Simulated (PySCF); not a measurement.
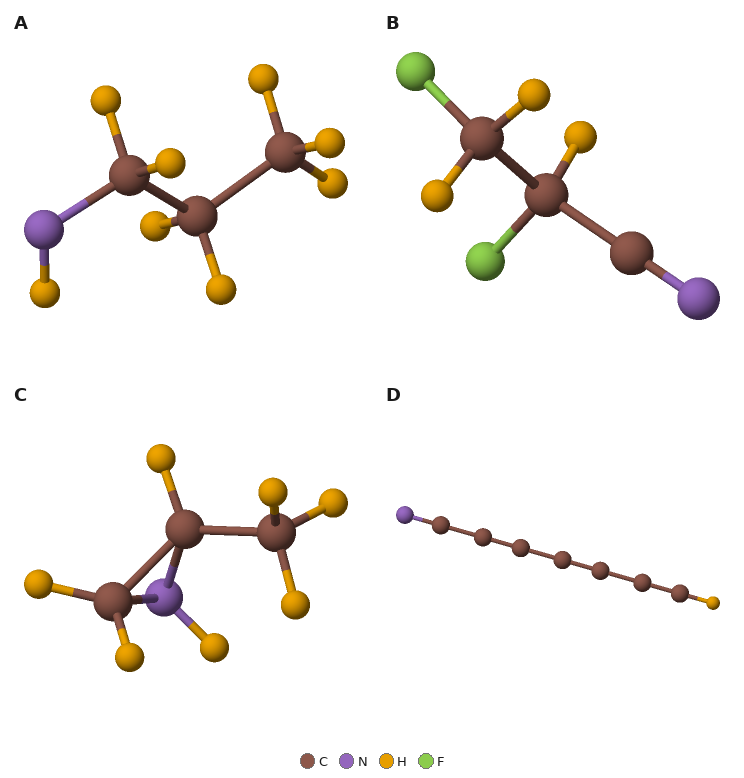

Figure drawn from computed geometries.

```xyz
9
charge 0, multiplicity 1
C    -3.8281   -0.2710   -0.8982
C    -2.6467   -0.1836   -0.6122
C    -1.3278   -0.0862   -0.2923
C    -0.1375    0.0020   -0.0041
C     1.1746    0.0988    0.3144
C     2.3627    0.1871    0.6021
C     3.6880    0.2852    0.9238
N     4.8170    0.3689    1.1976
H    -4.8705   -0.3485   -1.1505
```

Which panel shows the molecule in this file?

D. The file holds C7HN, `C#CC#CC#CC#N`.

Time and hardware: 4 timed runs behind this (inputs of 9 to 12 atoms) took 16 to 33 s of wall time each, on one thread (processor not recorded).
